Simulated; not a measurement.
## Geometry relaxation, with input and output: CH₃Si

CH₃Si, multiplicity 2, computed with PBE0/def2-SVP, UKS.

Figures and captions count atoms from 1; the log counts them from 0 in places.

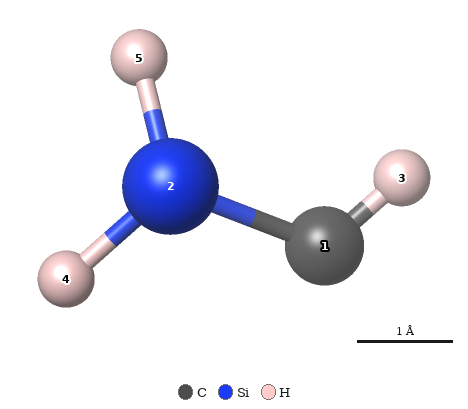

*The structure as given in the input (ball-and-stick view, seen on its broad side; atoms are numbered from 1 in the order of the input).*

Bond lengths as drawn: C–H 1.09 Å, C–Si 1.84 Å and H–Si 1.49 Å.

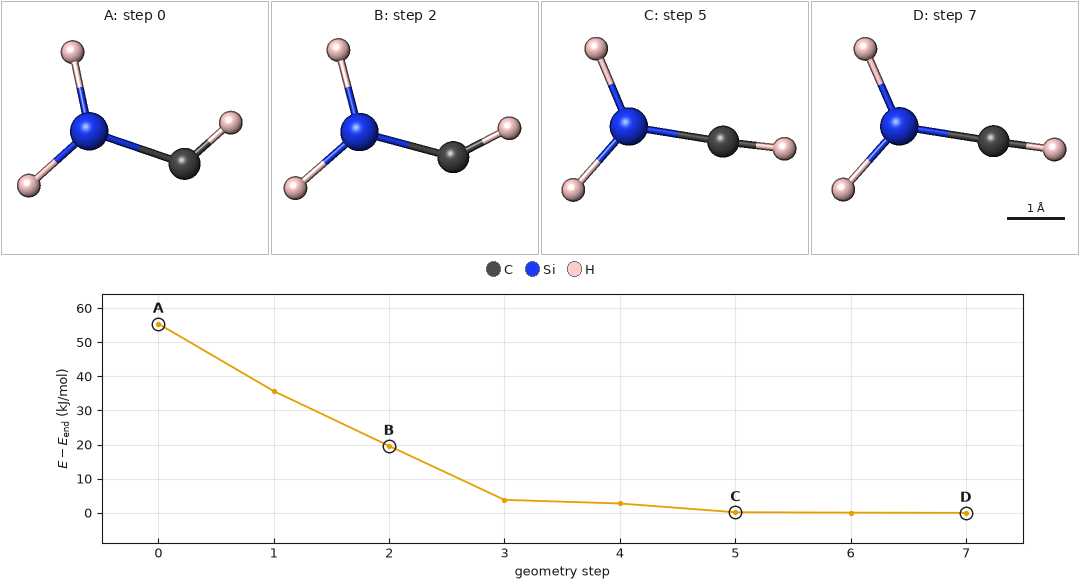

*Frames of the relaxation (ball-and-stick view, seen at a tilt) above the curves, on which the letters mark them (the first geometry is step 0 here and step 1 in the log).*

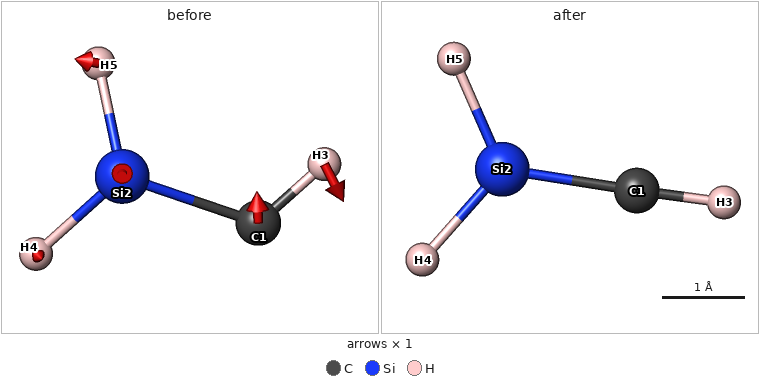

*Before (left) and after (right) the relaxation, at one scale (ball-and-stick view, seen at a tilt). The red arrows give the displacements, at true length.*

H3 moves most after the best rigid fit: 0.53 Å. Largest moves by element: H 0.53 Å, C 0.41 Å, Si 0.35 Å. Distances before and after: C1–Si2 1.837 → 1.679 Å, C1–H3 1.089 → 1.083 Å. Among the angles that change: Si2–C1–H3 117.8° → 178.8°, C1–Si2–H4 112.1° → 122.6°, C1–Si2–H5 113.3° → 122.7°. After 7 geometry steps the energy has fallen by 55.4 kJ/mol. Largest force component: 1.9 eV/Å at the start, 0.0066 eV/Å at the end. (Atoms are counted from 1 in the order of the input.)

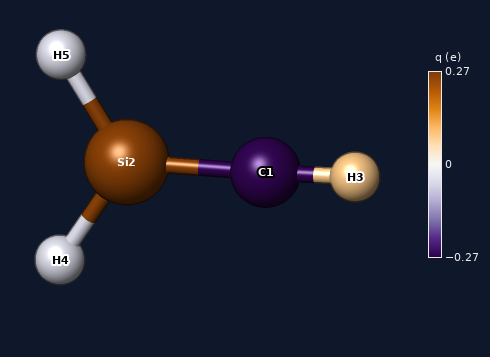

*Mulliken charges, as the colour of each atom (ball-and-stick view, seen at a tilt; atoms are numbered from 1 in the order of the input).*

By element: C −0.26, Si +0.26 and H −0.04 to +0.08 e.

The input that produced these results follows, with the program's output.

### Input
```yaml
crystal:
  periodic: [false, false, false]
  atoms:
    - {symbol: C, position_ang: [-0.357700, 0.348900, 0.326600]}
    - {symbol: Si, position_ang: [0.886400, -0.913500, 0.807600]}
    - {symbol: H, position_ang: [-1.056700, 0.689200, 1.089200]}
    - {symbol: H, position_ang: [1.531500, -1.544100, -0.375100]}
    - {symbol: H, position_ang: [0.360000, -1.921200, 1.765400]}
basis:
  gaussian:
    orbitals: def2-SVP
magnetization:
  spin_polarized: true
  initial_magnetization: 1
hamiltonian:
  xc: {name: PBE0}
relax: {}
```

Launch command:
```bash
dft run run.yaml --threads 1 --pin off --max-ram 3480MiB --events-out events.jsonl --progress --plain --runs-dir runs
```

### The program's output
```
The last accepted step is kept in runs//last_step.txt (removed where the run ends without a failure and the disk answers)
Functional definition: PBE0
  name "PBE0"
  parameter a = 0.25
  parameter kappa = 0.804
  parameter beta = 0.06672455060314922
  exchange = (1 - a)*pbe_x(kappa = kappa, mu = beta*pi^2/3) + a*exact_x
  correlation = pbe_c(beta = beta)
504 factors; integrals over basis functions are off by at most 1.6e-4 eV
mean field evaluation 1: about -8945.8845 eV, gradient 2.6e1 eV
mean field evaluation 2: about -8929.1436 eV, gradient 5.0e1 eV
mean field evaluation 4: about -8950.6562 eV, gradient 3.3e0 eV
mean field evaluation 8: about -8950.8153 eV, gradient 4.4e-1 eV
mean field evaluation 16: about -8950.8935 eV, gradient 2.8e-2 eV
mean field evaluation 32: about -8950.7168 eV, gradient 3.5e-1 eV
mean field -8950.89354338 eV, -328.9392705855 hartree, gradient 3.1e-5 eV, S^2 1.080107; 2 other end points of the search recorded, 0 dependent functions left out
the calculation of the forces begins
reference -8950.89356348 eV, -328.9392713244 hartree; 12, 11 occupied and 35, 36 virtual orbitals, 504 factors
relax step   1: F+E_penalty+E_count = -8950.89354338 eV  Δ(F+E_penalty+E_count) = +0.000e0 eV  max|allowed force component| = 1.899e0 eV/Å  Δτ_max = 0.0000 Å  (54 SCF iters, accepted)
these checks for a lower state are left out or cut short: starts, cluster_reference, orbital_swaps, neighbouring_geometries, increment
504 factors; integrals over basis functions are off by at most 1.7e-4 eV
mean field -8951.09804284 eV, -328.9467858023 hartree, gradient 2.1e-5 eV, S^2 0.971381; 0 other end points of the search recorded, 0 dependent functions left out
the calculation of the forces begins
reference -8951.09806303 eV, -328.9467865443 hartree; 12, 11 occupied and 35, 36 virtual orbitals, 504 factors
relax step   2: F+E_penalty+E_count = -8951.09804284 eV  Δ(F+E_penalty+E_count) = -2.045e-1 eV  max|allowed force component| = 1.756e0 eV/Å  Δτ_max = 0.1936 Å  (40 SCF iters, accepted)
these checks for a lower state are left out or cut short: starts, cluster_reference, orbital_swaps, neighbouring_geometries, increment
504 factors; integrals over basis functions are off by at most 1.8e-4 eV
mean field -8951.26466313 eV, -328.9529089847 hartree, gradient 2.5e-5 eV, S^2 0.866327; 0 other end points of the search recorded, 0 dependent functions left out
the calculation of the forces begins
reference -8951.26468319 eV, -328.9529097222 hartree; 12, 11 occupied and 35, 36 virtual orbitals, 504 factors
relax step   3: F+E_penalty+E_count = -8951.26466313 eV  Δ(F+E_penalty+E_count) = -1.666e-1 eV  max|allowed force component| = 1.226e0 eV/Å  Δτ_max = 0.0929 Å  (42 SCF iters, accepted)
these checks for a lower state are left out or cut short: starts, cluster_reference, orbital_swaps, neighbouring_geometries, increment
504 factors; integrals over basis functions are off by at most 2.1e-4 eV
mean field evaluation 64: about -8951.4286 eV, gradient 2.0e-5 eV
mean field -8951.42855762 eV, -328.9589319964 hartree, gradient 2.0e-5 eV, S^2 0.803113; 0 other end points of the search recorded, 0 dependent functions left out
the calculation of the forces begins
reference -8951.42857803 eV, -328.9589327465 hartree; 12, 11 occupied and 35, 36 virtual orbitals, 504 factors
relax step   4: F+E_penalty+E_count = -8951.42855762 eV  Δ(F+E_penalty+E_count) = -1.639e-1 eV  max|allowed force component| = 3.020e-1 eV/Å  Δτ_max = 0.1836 Å  (39 SCF iters, accepted)
these checks for a lower state are left out or cut short: starts, cluster_reference, orbital_swaps, neighbouring_geometries, increment
504 factors; integrals over basis functions are off by at most 2.4e-4 eV
mean field -8951.43963015 eV, -328.9593389043 hartree, gradient 1.6e-5 eV, S^2 0.794135; 0 other end points of the search recorded, 0 dependent functions left out
the calculation of the forces begins
reference -8951.43965051 eV, -328.9593396524 hartree; 12, 11 occupied and 35, 36 virtual orbitals, 504 factors
relax step   5: F+E_penalty+E_count = -8951.43963015 eV  Δ(F+E_penalty+E_count) = -1.107e-2 eV  max|allowed force component| = 4.577e-1 eV/Å  Δτ_max = 0.1106 Å  (35 SCF iters, accepted)
these checks for a lower state are left out or cut short: starts, cluster_reference, orbital_swaps, neighbouring_geometries, increment
504 factors; integrals over basis functions are off by at most 2.5e-4 eV
mean field -8951.46618300 eV, -328.9603147034 hartree, gradient 1.2e-5 eV, S^2 0.796564; 0 other end points of the search recorded, 0 dependent functions left out
the calculation of the forces begins
reference -8951.46620359 eV, -328.9603154602 hartree; 12, 11 occupied and 35, 36 virtual orbitals, 504 factors
relax step   6: F+E_penalty+E_count = -8951.46618300 eV  Δ(F+E_penalty+E_count) = -2.655e-2 eV  max|allowed force component| = 1.448e-1 eV/Å  Δτ_max = 0.1184 Å  (35 SCF iters, accepted)
these checks for a lower state are left out or cut short: starts, cluster_reference, orbital_swaps, neighbouring_geometries, increment
504 factors; integrals over basis functions are off by at most 2.5e-4 eV
mean field -8951.46733471 eV, -328.9603570282 hartree, gradient 2.4e-5 eV, S^2 0.795289; 0 other end points of the search recorded, 0 dependent functions left out
the calculation of the forces begins
reference -8951.46735526 eV, -328.9603577834 hartree; 12, 11 occupied and 35, 36 virtual orbitals, 504 factors
relax step   7: F+E_penalty+E_count = -8951.46733471 eV  Δ(F+E_penalty+E_count) = -1.152e-3 eV  max|allowed force component| = 3.635e-2 eV/Å  Δτ_max = 0.0231 Å  (37 SCF iters, accepted)
these checks for a lower state are left out or cut short: starts, cluster_reference, orbital_swaps, neighbouring_geometries, increment
504 factors; integrals over basis functions are off by at most 2.5e-4 eV
mean field -8951.46800021 eV, -328.9603814847 hartree, gradient 2.5e-5 eV, S^2 0.795105; 0 other end points of the search recorded, 0 dependent functions left out
the calculation of the forces begins
reference -8951.46802078 eV, -328.9603822408 hartree; 12, 11 occupied and 35, 36 virtual orbitals, 504 factors
relax step   8: F+E_penalty+E_count = -8951.46800021 eV  Δ(F+E_penalty+E_count) = -6.655e-4 eV  max|allowed force component| = 6.599e-3 eV/Å  Δτ_max = 0.0258 Å  (35 SCF iters, accepted)
504 factors; integrals over basis functions are off by at most 2.5e-4 eV
mean field evaluation 96: about -8946.8830 eV, gradient 2.7e1 eV
mean field -8951.46800021 eV, -328.9603814847 hartree, gradient 2.5e-5 eV, S^2 0.795105; 3 other end points of the search recorded, 0 dependent functions left out
the calculation of the forces begins
reference -8951.46802078 eV, -328.9603822408 hartree; 12, 11 occupied and 35, 36 virtual orbitals, 504 factors
Total energy: -8951.46802078 eV, -328.9603822408 hartree
Atom 0 at    -0.397035     0.218639     0.717242 Å, force    -0.000836     0.000676     0.002483 eV/Å
Atom 1 at     0.617354    -1.119309     0.719511 Å, force     0.002945    -0.004263     0.001515 eV/Å
Atom 2 at    -1.060268     1.074947     0.736515 Å, force    -0.004389     0.006599    -0.002526 eV/Å
Atom 3 at     1.598548    -1.381216    -0.365533 Å, force     0.001393    -0.000298    -0.002372 eV/Å
Atom 4 at     0.604901    -2.133761     1.805965 Å, force     0.000887    -0.002713     0.000900 eV/Å
Dipole moment:     0.073500    -0.099979     0.003587 e Å
```

### Trajectory as extended XYZ (Å, eV, eV/Å), 8 frames, from step=1 to step=8
```
5
Properties=species:S:1:pos:R:3:forces:R:3 step=1 energy=-8950.89354
C    -0.3577    0.3489    0.3266    1.5256  -1.8989   1.2242
Si    0.8864   -0.9135    0.8076   -1.3322   1.2211  -1.3966
H    -1.0567    0.6892    1.0892   -0.4981   0.7375  -0.1250
H     1.5315   -1.5441   -0.3751    0.3372  -0.0113   0.1132
H     0.3600   -1.9212    1.7654   -0.0325  -0.0483   0.1841
5
Properties=species:S:1:pos:R:3:forces:R:3 step=2 energy=-8951.09804
C    -0.4568    0.2294    0.3643    0.5848   0.0065   1.7559
Si    0.8273   -0.9631    0.7442   -1.2625   0.7104  -0.7267
H    -1.0410    0.8815    1.1062    0.5411  -0.7654  -1.2836
H     1.6565   -1.5338   -0.3715   -0.1013   0.0919   0.2360
H     0.3775   -1.9546    1.7704    0.2379  -0.0435   0.0184
5
Properties=species:S:1:pos:R:3:forces:R:3 step=3 energy=-8951.26466
C    -0.4192    0.2547    0.3970    0.2123  -0.0224   1.2262
Si    0.7506   -1.0008    0.7077   -0.6541   0.3244  -0.3998
H    -1.0535    0.8937    1.0744    0.4276  -0.4940  -0.9200
H     1.6679   -1.5113   -0.3657   -0.1729   0.1032   0.2293
H     0.4176   -1.9770    1.8003    0.1870   0.0888  -0.1356
5
Properties=species:S:1:pos:R:3:forces:R:3 step=4 energy=-8951.42856
C    -0.3300    0.2897    0.5294   -0.0769  -0.1019   0.3020
Si    0.6082   -1.1106    0.6708   -0.0662   0.2684  -0.0564
H    -1.0910    0.9582    0.9284    0.0082   0.0564  -0.1701
H     1.6303   -1.4349   -0.3299    0.1989  -0.1009  -0.2486
H     0.5460   -2.0431    1.8151   -0.0639  -0.1220   0.1730
5
Properties=species:S:1:pos:R:3:forces:R:3 step=5 energy=-8951.43963
C    -0.3721    0.2790    0.6107    0.2032  -0.2570   0.0158
Si    0.6035   -1.0858    0.6925    0.3643  -0.4577   0.0207
H    -1.1024    1.0329    0.8475   -0.2278   0.2660   0.0103
H     1.6321   -1.4580   -0.3260   -0.1722   0.2269  -0.0263
H     0.6023   -2.1088    1.7889   -0.1675   0.2218  -0.0205
5
Properties=species:S:1:pos:R:3:forces:R:3 step=6 energy=-8951.46618
C    -0.3864    0.2197    0.7122   -0.0735   0.0649  -0.0101
Si    0.6312   -1.1185    0.7213   -0.1448   0.1247   0.0050
H    -1.0679    1.0661    0.7438    0.1014  -0.0911   0.0021
H     1.5961   -1.3818   -0.3725    0.0674  -0.0369  -0.0233
H     0.5905   -2.1262    1.8090    0.0495  -0.0616   0.0263
5
Properties=species:S:1:pos:R:3:forces:R:3 step=7 energy=-8951.46733
C    -0.3879    0.2257    0.6947   -0.0242   0.0335   0.0189
Si    0.6117   -1.1234    0.7100    0.0363  -0.0022   0.0185
H    -1.0674    1.0680    0.7604    0.0085  -0.0229  -0.0168
H     1.6065   -1.3868   -0.3622   -0.0134  -0.0085  -0.0024
H     0.6006   -2.1242    1.8108   -0.0072   0.0001  -0.0182
5
Properties=species:S:1:pos:R:3:forces:R:3 step=8 energy=-8951.46800
C    -0.3970    0.2186    0.7172   -0.0008   0.0007   0.0025
Si    0.6174   -1.1193    0.7195    0.0029  -0.0043   0.0015
H    -1.0603    1.0749    0.7365   -0.0044   0.0066  -0.0025
H     1.5985   -1.3812   -0.3655    0.0014  -0.0003  -0.0024
H     0.6049   -2.1338    1.8060    0.0009  -0.0027   0.0009
```

### Key numbers

- outcome: converged
- total energy: −328.960382 hartree
- basis functions: 47
- largest force: 0.008 eV/Å
- ⟨S²⟩: 0.795
- SCF solution under orbital rotations: stable
- dipole moment: 0.60 D
- hardware: 1 thread of Intel Xeon @ 2.50GHz (Skylake/Cascade Lake), 32 GiB of memory available, shared host
- wall time: 17 s
- peak memory: 0.13 GiB
